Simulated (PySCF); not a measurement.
System: C4H9NOSi2.

Input file:

```
{"job": {"kind": "nmr", "xc": "PBE0", "basis": "pcSseg-1"}, "charge": 0, "multiplicity": 1}
N     -2.197874     1.093662     2.423133
C     -2.067826     0.715434     1.350474
C     -1.845978     0.239195     0.016575
C     -0.837987     1.128305    -0.761137
Si     0.256954    -0.391339    -1.140394
O      1.765465    -0.367348    -0.570935
Si     2.925287    -0.219738     0.569062
C     -1.094694    -1.119599    -0.002540
H     -2.806345     0.174372    -0.500592
H     -0.382266     1.881244    -0.118637
H     -1.299603     1.649973    -1.595902
H      0.377697    -0.867709    -2.510230
H      4.091834     0.214351    -0.192250
H      2.488560     0.766745     1.553239
H      3.083710    -1.546281     1.159810
H     -0.754459    -1.407447     0.991913
H     -1.709470    -1.931789    -0.382576
```

Run with:

```sh
OMP_NUM_THREADS=1 python probes_run.py task.json out
```

Geometry: GFN2-xTB.

These are results of PBE0/pcSseg-1, SCF density, gas phase, non-relativistic (PySCF 2.14.0), not measurements.

**Predict the electron density and electron localisation function between the atoms.**

C–N (1.14 Å): ρ is about 3.6 e/Å³ halfway; the ELF peaks at about 0.85 between the atoms: a multiple bond.
C–C (1.43 Å): the density is about 1.9 e/Å³ at the midpoint; the ELF peaks at about 0.95 between the atoms; localised, covalent bonding.
Si–O (1.61 Å): ρ at the midpoint is about 1.2 e/Å³; the ELF peaks at about 0.85 between the atoms: a short, strongly polar bond.
C–H (1.09 Å): ρ at the midpoint is about 2 e/Å³; the ELF climbs to about 1 towards the hydrogen, as it does in any bond to H (an ordinary covalent bond to hydrogen).

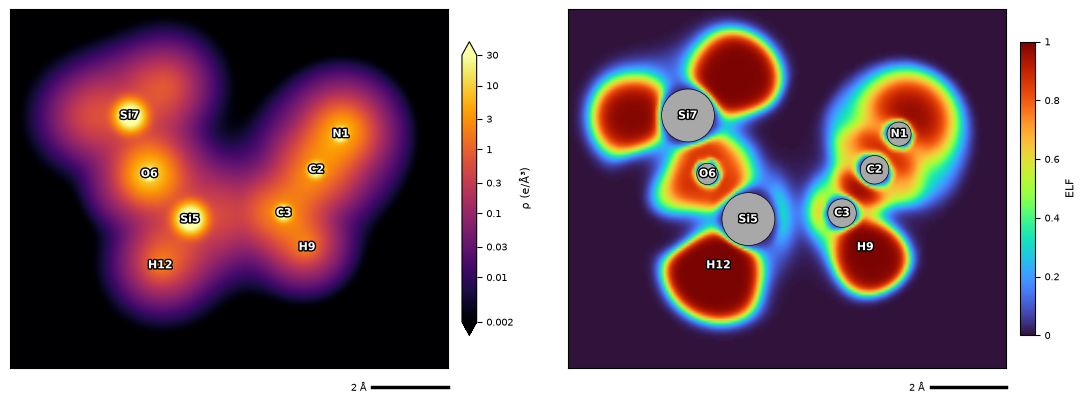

Computed electron density and electron localisation function on the plane of atoms O6, Si5 and H12, in this order. Grey discs cover the atomic cores in the ELF map. 

Run time: the PBE0/pcSseg-1 NMR shielding run behind this (17 atoms in its input) needed 38 s of wall time on one thread of Arm Neoverse V2, with a peak memory of 0.85 GiB. The host was shared with other jobs.
